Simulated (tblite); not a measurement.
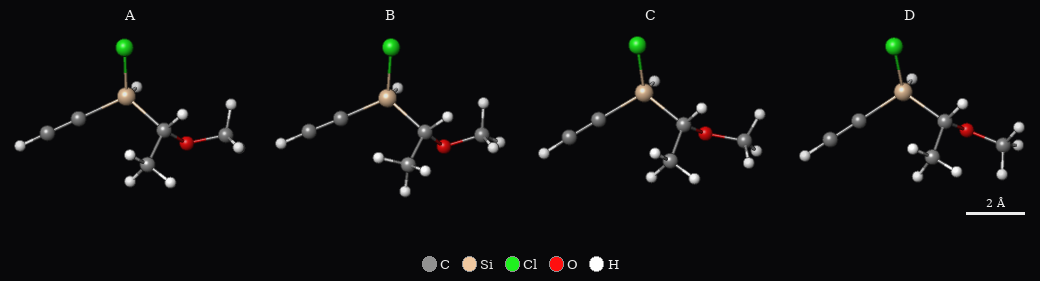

4 geometries from one relaxation of C$_{5}$H$_{9}$ClOSi, in shuffled order. The picture is a ball-and-stick view, seen at a tilt.

Computed with tblite 0.8.0, GFN2-xTB geometry optimisation, gas phase. 

Put them in the order of the run, from the start to the converged end.

B, A, C, D. They are steps 0, 78, 92, 156, at +61.9 kJ/mol, +6.51 kJ/mol, +4.63 kJ/mol relative to the last. An H atom moves most after the best rigid fit: 1.22 Å. By element the largest moves are H 1.22 Å, Cl 0.60 Å, O 0.58 Å, C 0.37 Å, Si 0.28 Å. Among the contacts that change: Cl–Si 2.096 → 2.030 Å, C–Si 1.789 → 1.852 Å, C–Si 1.871 → 1.925 Å, C–H 1.127 → 1.087 Å. Bond angles that change, for instance: C–O–C 105.4° → 115.2°, O–C–H 113.4° → 106.4°, C–Si–Cl 112.9° → 107.0°. Among other motions, groups turn about C–O by about 50°, C–C by about 40°. The energy falls by 61.9 kJ/mol in 156 geometry steps.

Cost: the GFN2-xTB geometry optimisation behind this (17 atoms in its input) needed 1.1 s of wall time on one thread of Arm Neoverse V2, with a peak memory of 0.18 GiB. The host was shared with other jobs.
